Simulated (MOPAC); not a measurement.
Optimise+frequencies calculation of CH₆PSi (charge −1)

The run: optimise+frequencies calculation of CH₆PSi, charge −1, SMILES C[SiH2][PH-]. Method and program: PM7-HH, closed shell, dispersion built in, COSMO solvent acetone (MOPAC 23.2.5).

The run did not end well. The geometry comes from this level: GFN2-xTB.

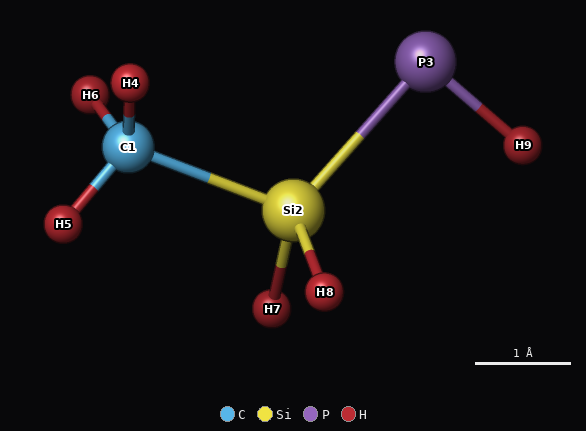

**Figure 1.** The structure (ball-and-stick view, seen at a tilt; atoms are numbered from 1 in the order of the input). Bond lengths as drawn: C–H 1.09 Å, C–Si 1.90 Å, H–P 1.36 Å, H–Si 1.49 Å and P–Si 2.15 Å.

## Input file (input.mop)
```
NLLSQ EPS=20.5 CYCLES=60 CHARGE=-1 GNORM=0.1 PM7-HH THREADS=1 AUX(PRECISION=6)
CH6PSi charge -1

C     -0.757000 +1     0.815480 +1    -0.757940 +1
Si     0.447070 +1    -0.394360 +1     0.079710 +1
P      0.082200 +1    -0.585890 +1     2.185790 +1
H     -1.784160 +1     0.483870 +1    -0.643510 +1
H     -0.545420 +1     0.897680 +1    -1.820740 +1
H     -0.679980 +1     1.806090 +1    -0.321280 +1
H      1.794480 +1     0.092070 +1    -0.328180 +1
H      0.344710 +1    -1.635540 +1    -0.737400 +1
H      1.098100 +1    -1.479380 +1     2.343550 +1

PM7-HH OLDGEO CHARGE=-1 THERMO FORCE EPS=20.5 THREADS=1 AUX(PRECISION=6)
vibrations at the optimised geometry
```

Hardware: 1 thread of Arm Neoverse N1, 90 GiB of memory available, shared host.

Launch command:
```bash
mopac input.mop
```

## What the program printed
```
MOPAC v23.2.5
PM7-HH CALCULATION RESULTS

 *  PM7        - The PM7 Hamiltonian to be used
 *
 *
 *
 *                 CHARGE ON SYSTEM = -1
 *
 *
 *
 *  EPS=20.5   - USE COSMO IMPLICIT SOLVATION MODEL
 *  NLLSQ      - GRADIENTS TO BE MINIMIZED USING NLLSQ.
 *  THREADS=1  - MULTI-THREADING NOT USED
 *  CYCLES=    - DO A MAXIMUM OF 60 STEPS
 *  GNORM      - EXIT WHEN GRADIENT NORM DROPS BELOW 0.100
 *  AUX        - OUTPUT AUXILIARY INFORMATION
NLLSQ EPS=20.5 CYCLES=60 CHARGE=-1 GNORM=0.1 PM7-HH THREADS=1 AUX(PRECISION=6)
 CH6PSi charge -1

   ATOM   CHEMICAL          X               Y               Z
  NUMBER   SYMBOL      (ANGSTROMS)     (ANGSTROMS)     (ANGSTROMS)

     1       C         -0.75700000  *   0.81548000  *  -0.75794000  *
     2      Si          0.44707000  *  -0.39436000  *   0.07971000  *
     3       P          0.08220000  *  -0.58589000  *   2.18579000  *
     4       H         -1.78416000  *   0.48387000  *  -0.64351000  *
     5       H         -0.54542000  *   0.89768000  *  -1.82074000  *
     6       H         -0.67998000  *   1.80609000  *  -0.32128000  *
     7       H          1.79448000  *   0.09207000  *  -0.32818000  *
     8       H          0.34471000  *  -1.63554000  *  -0.73740000  *
     9       H          1.09810000  *  -1.47938000  *   2.34355000  *

          CARTESIAN COORDINATES

    NO.       ATOM           X           Y           Z

     1         C         -0.7570      0.8155     -0.7579
     2        Si          0.4471     -0.3944      0.0797
     3         P          0.0822     -0.5859      2.1858
     4         H         -1.7842      0.4839     -0.6435
     5         H         -0.5454      0.8977     -1.8207
     6         H         -0.6800      1.8061     -0.3213
     7         H          1.7945      0.0921     -0.3282
     8         H          0.3447     -1.6355     -0.7374
     9         H          1.0981     -1.4794      2.3436

           Empirical Formula: C H6 Si P  =     9 atoms

      MOLECULAR POINT GROUP   :   Cs

      RHF CALCULATION, NO. OF DOUBLY OCCUPIED LEVELS = 10

      Transition state refinement using NLLSQ
 CYCLE:     1 TIME:   0.074 TIME LEFT:  2.00D  GRAD.:    93.869 HEAT: -223.2393
 CYCLE:     2 TIME:   0.027 TIME LEFT:  2.00D  GRAD.:    93.476 HEAT: -223.4016
 CYCLE:     3 TIME:   0.039 TIME LEFT:  2.00D  GRAD.:    48.875 HEAT: -230.3727
 CYCLE:     4 TIME:   0.031 TIME LEFT:  2.00D  GRAD.:    48.628 HEAT: -230.2896
 CYCLE:     5 TIME:   0.027 TIME LEFT:  2.00D  GRAD.:    39.172 HEAT: -231.5006
 CYCLE:     6 TIME:   0.031 TIME LEFT:  2.00D  GRAD.:    31.000 HEAT: -233.4732
 CYCLE:     7 TIME:   0.023 TIME LEFT:  2.00D  GRAD.:    27.565 HEAT: -233.7953
 CYCLE:     8 TIME:   0.020 TIME LEFT:  2.00D  GRAD.:    27.550 HEAT: -233.7892
 CYCLE:     9 TIME:   0.031 TIME LEFT:  2.00D  GRAD.:    25.533 HEAT: -234.1354
 CYCLE:    10 TIME:   0.031 TIME LEFT:  2.00D  GRAD.:    25.424 HEAT: -234.1555
 CYCLE:    11 TIME:   0.020 TIME LEFT:  2.00D  GRAD.:    25.427 HEAT: -234.1542
 CYCLE:    12 TIME:   0.020 TIME LEFT:  2.00D  GRAD.:    25.425 HEAT: -234.1554
 CYCLE:    13 TIME:   0.020 TIME LEFT:  2.00D  GRAD.:    25.414 HEAT: -234.1599
 CYCLE:    14 TIME:   0.023 TIME LEFT:  2.00D  GRAD.:    25.339 HEAT: -234.1755
 CYCLE:    15 TIME:   0.020 TIME LEFT:  2.00D  GRAD.:    25.329 HEAT: -234.2522
 CYCLE:    16 TIME:   0.020 TIME LEFT:  2.00D  GRAD.:    25.329 HEAT: -234.1815
 CYCLE:    17 TIME:   0.020 TIME LEFT:  2.00D  GRAD.:    25.324 HEAT: -234.1810
 CYCLE:    18 TIME:   0.020 TIME LEFT:  2.00D  GRAD.:    25.317 HEAT: -234.1796
 CYCLE:    19 TIME:   0.027 TIME LEFT:  2.00D  GRAD.:    25.267 HEAT: -234.2528
 CYCLE:    20 TIME:   0.039 TIME LEFT:  2.00D  GRAD.:    22.892 HEAT: -235.3108
 CYCLE:    21 TIME:   0.027 TIME LEFT:  2.00D  GRAD.:    22.891 HEAT: -235.3130
 CYCLE:    22 TIME:   0.039 TIME LEFT:  2.00D  GRAD.:    22.637 HEAT: -235.1082
 CYCLE:    23 TIME:   0.055 TIME LEFT:  2.00D  GRAD.:    21.194 HEAT: -236.0697
 CYCLE:    24 TIME:   0.043 TIME LEFT:  2.00D  GRAD.:    21.019 HEAT: -236.3182
 CYCLE:    25 TIME:   0.023 TIME LEFT:  2.00D  GRAD.:    20.925 HEAT: -236.2679
 CYCLE:    26 TIME:   0.027 TIME LEFT:  2.00D  GRAD.:    20.907 HEAT: -236.2738
 CYCLE:    27 TIME:   0.020 TIME LEFT:  2.00D  GRAD.:    20.867 HEAT: -236.2516
 CYCLE:    28 TIME:   0.020 TIME LEFT:  2.00D  GRAD.:    20.867 HEAT: -236.2511
 CYCLE:    29 TIME:   0.023 TIME LEFT:  2.00D  GRAD.:    20.822 HEAT: -236.2200
 CYCLE:    30 TIME:   0.020 TIME LEFT:  2.00D  GRAD.:    20.822 HEAT: -236.2218
 CYCLE:    31 TIME:   0.020 TIME LEFT:  2.00D  GRAD.:    20.816 HEAT: -236.2246
 CYCLE:    32 TIME:   0.020 TIME LEFT:  2.00D  GRAD.:    20.811 HEAT: -236.2269
 CYCLE:    33 TIME:   0.020 TIME LEFT:  2.00D  GRAD.:    20.766 HEAT: -236.2280
 CYCLE:    34 TIME:   0.020 TIME LEFT:  2.00D  GRAD.:    20.748 HEAT: -236.2394
 CYCLE:    35 TIME:   0.023 TIME LEFT:  2.00D  GRAD.:    20.752 HEAT: -236.2381
 CYCLE:    36 TIME:   0.020 TIME LEFT:  2.00D  GRAD.:    20.745 HEAT: -236.2393
 CYCLE:    37 TIME:   0.020 TIME LEFT:  2.00D  GRAD.:    20.748 HEAT: -236.2383
 CYCLE:    38 TIME:   0.020 TIME LEFT:  2.00D  GRAD.:    20.750 HEAT: -236.2389
 CYCLE:    39 TIME:   0.039 TIME LEFT:  2.00D  GRAD.:    20.488 HEAT: -236.2690
 CYCLE:    40 TIME:   0.039 TIME LEFT:  2.00D  GRAD.:    20.046 HEAT: -236.5792
 CYCLE:    41 TIME:   0.031 TIME LEFT:  2.00D  GRAD.:    19.976 HEAT: -236.6632
 CYCLE:    42 TIME:   0.020 TIME LEFT:  2.00D  GRAD.:    19.927 HEAT: -236.6189
 CYCLE:    43 TIME:   0.027 TIME LEFT:  2.00D  GRAD.:    19.791 HEAT: -236.6230
 CYCLE:    44 TIME:   0.031 TIME LEFT:  2.00D  GRAD.:    19.759 HEAT: -236.5695
 CYCLE:    45 TIME:   0.020 TIME LEFT:  2.00D  GRAD.:    19.728 HEAT: -236.6289
 CYCLE:    46 TIME:   0.035 TIME LEFT:  2.00D  GRAD.:    19.721 HEAT: -236.6528
 CYCLE:    47 TIME:   0.023 TIME LEFT:  2.00D  GRAD.:    19.581 HEAT: -236.6425
 CYCLE:    48 TIME:   0.020 TIME LEFT:  2.00D  GRAD.:    19.577 HEAT: -236.6219
 CYCLE:    49 TIME:   0.023 TIME LEFT:  2.00D  GRAD.:    19.563 HEAT: -236.6505
 CYCLE:    50 TIME:   0.020 TIME LEFT:  2.00D  GRAD.:    19.542 HEAT: -236.6377
 CYCLE:    51 TIME:   0.043 TIME LEFT:  2.00D  GRAD.:    19.436 HEAT: -236.6679
 CYCLE:    52 TIME:   0.027 TIME LEFT:  2.00D  GRAD.:    19.421 HEAT: -236.6936
 CYCLE:    53 TIME:   0.020 TIME LEFT:  2.00D  GRAD.:    19.401 HEAT: -236.6638
 CYCLE:    54 TIME:   0.023 TIME LEFT:  2.00D  GRAD.:    19.395 HEAT: -236.6604
 CYCLE:    55 TIME:   0.027 TIME LEFT:  2.00D  GRAD.:    19.364 HEAT: -236.6629
 CYCLE:    56 TIME:   0.020 TIME LEFT:  2.00D  GRAD.:    19.364 HEAT: -236.6628
 CYCLE:    57 TIME:   0.020 TIME LEFT:  2.00D  GRAD.:    19.359 HEAT: -236.6731
 CYCLE:    58 TIME:   0.020 TIME LEFT:  2.00D  GRAD.:    19.325 HEAT: -236.6970
 CYCLE:    59 TIME:   0.047 TIME LEFT:  2.00D  GRAD.:    19.276 HEAT: -236.7241
 CYCLE:    60 TIME:   0.023 TIME LEFT:  2.00D  GRAD.:    19.273 HEAT: -236.8131

          - - - - - - - TIME UP - - - - - - -

           - THE CALCULATION IS BEING DUMPED TO DISK
             RESTART IT USING THE KEY-WORD "RESTART"

          CURRENT VALUE OF GEOMETRY

 NLLSQ EPS=20.5 CYCLES=60 CHARGE=-1 GNORM=0.1 PM7-HH THREADS=1 AUX(PRECISION=6)
 CH6PSi charge -1

  C    -0.75654255 +1   0.80819874 +1  -0.68389915 +1
 Si     0.41042435 +1  -0.36272261 +1   0.25454826 +1
  P     0.22414181 +1  -0.54374268 +1   1.88796199 +1
  H    -1.81606459 +1   0.44983018 +1  -0.64039129 +1
  H    -0.44681142 +1   0.82807149 +1  -1.77770591 +1
  H    -0.68191957 +1   1.85961368 +1  -0.30531483 +1
  H     1.71891565 +1   0.06990831 +1  -0.35662075 +1
  H     0.36963155 +1  -1.51908234 +1  -0.70096887 +1
  H     1.16556867 +1  -1.59559632 +1   2.56519365 +1

                              PM7-HH CALCULATION RESULTS

 *  PM7        - The PM7 Hamiltonian to be used
 *
 *
 *
 *                 CHARGE ON SYSTEM = -1
 *
 *
 *
 *  EPS=20.5   - USE COSMO IMPLICIT SOLVATION MODEL
 *  OLDGEO     - PREVIOUS GEOMETRY TO BE USED
 *  FORCE      - FORCE CALCULATION SPECIFIED
 *  THREADS=1  - MULTI-THREADING NOT USED
 *  AUX        - OUTPUT AUXILIARY INFORMATION
 *  THERMO     - THERMODYNAMIC QUANTITIES TO BE CALCULATED
PM7-HH OLDGEO CHARGE=-1 THERMO FORCE EPS=20.5 THREADS=1 AUX(PRECISION=6)
 vibrations at the optimised geometry

   ATOM   CHEMICAL          X               Y               Z
  NUMBER   SYMBOL      (ANGSTROMS)     (ANGSTROMS)     (ANGSTROMS)

     1       C         -0.75654255  *   0.80819874  *  -0.68389915  *
     2      Si          0.41042435  *  -0.36272261  *   0.25454826  *
     3       P          0.22414181  *  -0.54374268  *   1.88796199  *
     4       H         -1.81606459  *   0.44983018  *  -0.64039129  *
     5       H         -0.44681142  *   0.82807149  *  -1.77770591  *
     6       H         -0.68191957  *   1.85961368  *  -0.30531483  *
     7       H          1.71891565  *   0.06990831  *  -0.35662075  *
     8       H          0.36963155  *  -1.51908234  *  -0.70096887  *
     9       H          1.16556867  *  -1.59559632  *   2.56519365  *

          CARTESIAN COORDINATES

    NO.       ATOM           X           Y           Z

     1         C         -0.7565      0.8082     -0.6839
     2        Si          0.4104     -0.3627      0.2545
     3         P          0.2241     -0.5437      1.8880
     4         H         -1.8161      0.4498     -0.6404
     5         H         -0.4468      0.8281     -1.7777
     6         H         -0.6819      1.8596     -0.3053
     7         H          1.7189      0.0699     -0.3566
     8         H          0.3696     -1.5191     -0.7010
     9         H          1.1656     -1.5956      2.5652

           Empirical Formula: C H6 Si P  =     9 atoms

      MOLECULAR POINT GROUP   :   Cs

      RHF CALCULATION, NO. OF DOUBLY OCCUPIED LEVELS = 10

          HEAT OF FORMATION =    -236.358498 KCALS/MOLE

          CARTESIAN COORDINATE DERIVATIVES

   NUMBER  ATOM         X            Y            Z

     1       C     -0.176890    -3.195834     1.307579
     2      Si     -6.916225     2.500941     3.122890
     3       P     -0.944335     6.041069    -1.895441
     4       H      1.541353    -1.748817    -1.991536
     5       H     -4.085626    -1.066456    -0.595302
     6       H      1.200022    -2.281211     1.591895
     7       H      5.347790     5.199879    -0.782008
     8       H      4.547613     6.377628    -1.068565
     9       H     -0.513704   -11.827200     0.310487

 DIPOLE           X         Y         Z       TOTAL
 POINT-CHG.   -13.332   -10.505     0.158    16.974
 HYBRID         0.366     1.093     0.012     1.152
 SUM          -12.965    -9.413     0.169    16.023

          GRADIENT NORM =  20.31074

 THE GEOMETRY IS NOT AT A STATIONARY POINT ON THE POTENTIAL ENERGY SURFACE

 EITHER ADD 'LET' OR OPTIMIZE THE GEOMETRY SO THAT THE GEOMETRY IS AT A STATIONARY POINT.
 (FOR A TRANSITION STATE, USE 'TS', FOR A GROUND STATE DO A NORMAL GEOMETRY OPTIMIZATION)

          Gradient in FORCE is too large, geometry is not at a stationary point on the P.E.S.

 *                                                                                     *
 *     Error and normal termination messages reported in this calculation              *
 *                                                                                     *
 * Gradient in FORCE is too large, geometry is not at a stationary point on the P.E.S. *
 * JOB ENDED NORMALLY                                                                  *
 *                                                                                     *

 TOTAL JOB TIME:             3.58 SECONDS

 == MOPAC DONE ==
```

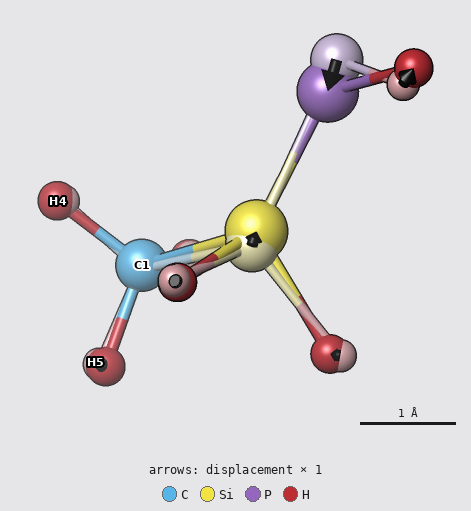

**Figure 2.** Start (faint) and end (solid) with the displacements as black arrows, at true length (ball-and-stick view, seen at a tilt). The two geometries are laid on each other by the best rigid fit. The relaxation stopped without meeting its thresholds, so the last structure isn't shown to be converged. P3 moves most after the best rigid fit: 0.34 Å. Largest moves by element: P 0.34 Å, H 0.24 Å, Si 0.16 Å, C 0.05 Å. Among the contacts that change: Si2–P3 2.146 → 1.654 Å, P3–H9 1.362 → 1.566 Å, C1–H5 1.087 → 1.137 Å, C1–H4 1.085 → 1.119 Å. Among the angles that change: Si2–P3–H9 92.6° → 115.7°, H7–Si2–H8 100.6° → 89.2°, C1–Si2–P3 112.4° → 119.1°. (Atoms are counted from 1 in the order of the input.)

## Outcome

- outcome: not converged
- heat of formation: −236.36 kcal/mol
- basis functions: 28
- wall time: 2.3 s
- peak memory: 0.12 GiB

## What went wrong

The run did not converge. Its last values are not results. Notes on the run: Gradient in FORCE is too large, geometry is not at a stationary point on the P.E.S.
